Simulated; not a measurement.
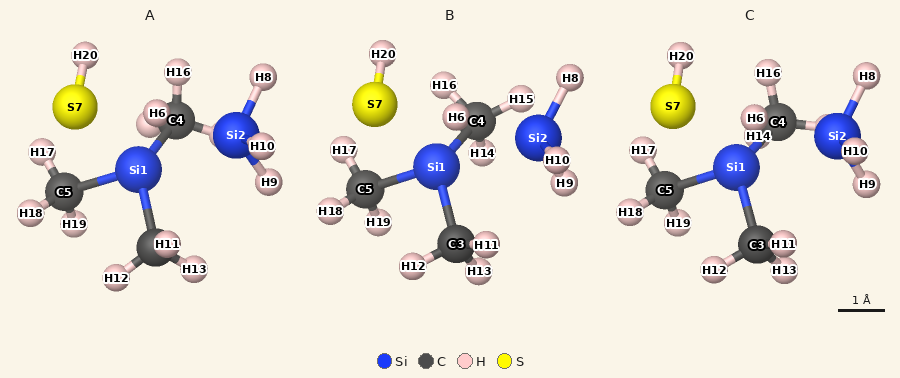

3 geometries from one constrained relaxation of C$_{3}$H$_{14}$SSi$_{2}$, in shuffled order. The picture is a ball-and-stick view, seen at a tilt.

The reaction that was planned forms Si1–S7, Si2–H6 and breaks Si1–Si2, H6–S7 (atoms numbered from 1 in input order).

These are results of RKS PBE0-D4/def2-SVP, not measurements. Settings: held fixed: the distance between atoms 1 (Si) and 7 (S), the distance between atoms 2 (Si) and 6 (H), the distance between atoms 1 (Si) and 2 (Si), the distance between atoms 6 (H) and 7 (S), counting from 1; force threshold 0.04 eV/Å; at most 150 steps.

> Put them in the order of the run, from the start to the converged end.

A, C, B. They are steps 0, 8, 17, at +8.45 kcal/mol, +0.69 kcal/mol relative to the last. The energy falls by 8.45 kcal/mol in 14 accepted moves (17 points after the start). The largest force component left free by the constraints goes from 0.83 to 0.033 eV/Å. The line search rejected the trial steps at points 4, 7, 13 of the run, counted from 0. The forces were under the threshold at step 6 (counted from 0), but the run went on from there. The largest moves after the best rigid fit, 0.95 Å, are those of H14 and H16. By element the largest moves are H 0.95 Å, S 0.11 Å, Si 0.10 Å, C 0.08 Å. Near-neighbour distances that change, for instance: Si1–H6 2.241 → 1.901 Å, Si1–C5 1.944 → 1.910 Å, Si2–H10 1.471 → 1.502 Å, S7–H20 1.325 → 1.352 Å. Bond angles that change, for instance: Si1–C4–H15 111.8° → 120.8°, Si1–C4–H16 112.1° → 106.1°, C3–Si1–C4 135.4° → 130.2°. Among other motions, groups turn about Si1–C4 by about 55°, Si1–C3 by about 25°. The run took roughly 4 core-minutes on a shared host.

Hardware used: 2 threads of AMD EPYC 7R13. The machine was shared, and the program was a development build.
